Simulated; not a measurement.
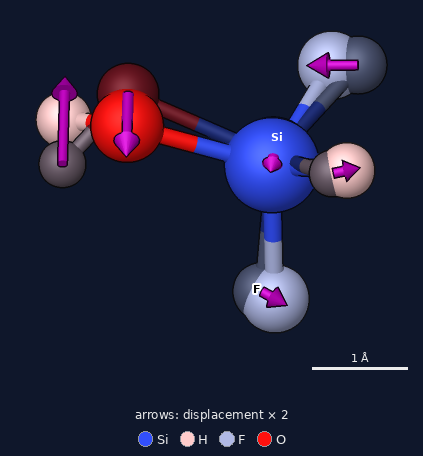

A relaxation of SiH$_{2}$OF$_{2}$. The starting structure is drawn faded, the final one solid; purple arrows show the displacements, 2 times their true length. The two geometries are superimposed by the best rigid fit.

A ball-and-stick model, seen face on.

The run prepares the start of a later molecular dynamics calculation, from a guessed geometry.

Method: RKS r2SCAN/6-31G*.

The input:
```yaml
crystal:
  periodic: [false, false, false]
  atoms:
    - { symbol: Si, position_ang: [0.0, 0.0, 0.0] }
    - { symbol: H, position_ang: [0.0, 0.0, 1.46] }
    - { symbol: F, position_ang: [1.4994, 0.0, -0.5295] }
    - { symbol: O, position_ang: [-0.7913, 1.3709, -0.5594] }
    - { symbol: H, position_ang: [-1.7491, 1.1401, -0.7818] }
    - { symbol: F, position_ang: [-0.7489, -1.2974, -0.5295] }
basis:
  gaussian: { orbitals: "6-31G*" }
hamiltonian:
  xc: r2scan
relax:
  f_tol: 0.02
  max_steps: 40
```

Command:
```bash
dft run input.yaml --threads 2 --pin off --max-ram 3072MiB --backend cpu --events-out ev --progress --plain --runs-dir out
```

> What happened in the run?

The largest move after the best rigid fit is that of H5, 0.60 Å. By element the largest moves are H 0.60 Å, O 0.45 Å, F 0.28 Å, Si 0.12 Å. Among the contacts that change: Si1–O4 1.679 → 1.632 Å, O4–H5 1.010 → 0.967 Å, Si1–F3 1.590 → 1.598 Å, Si1–H2 1.460 → 1.467 Å. Bond angles that change, for instance: Si1–O4–H5 109.5° → 118.7°, F3–Si1–F6 109.5° → 105.4°. Among other motions, groups turn about Si1–O4 by about 80°. The energy falls by 0.151 eV in 9 geometry steps. The largest force component goes from 1.7 to 0.013 eV/Å. The run took 14 s on 2 threads of Intel(R) Xeon(R) Platinum 8259CL CPU @ 2.50GHz (Skylake/Cascade Lake), on a shared host, peak memory 0.16 GiB.
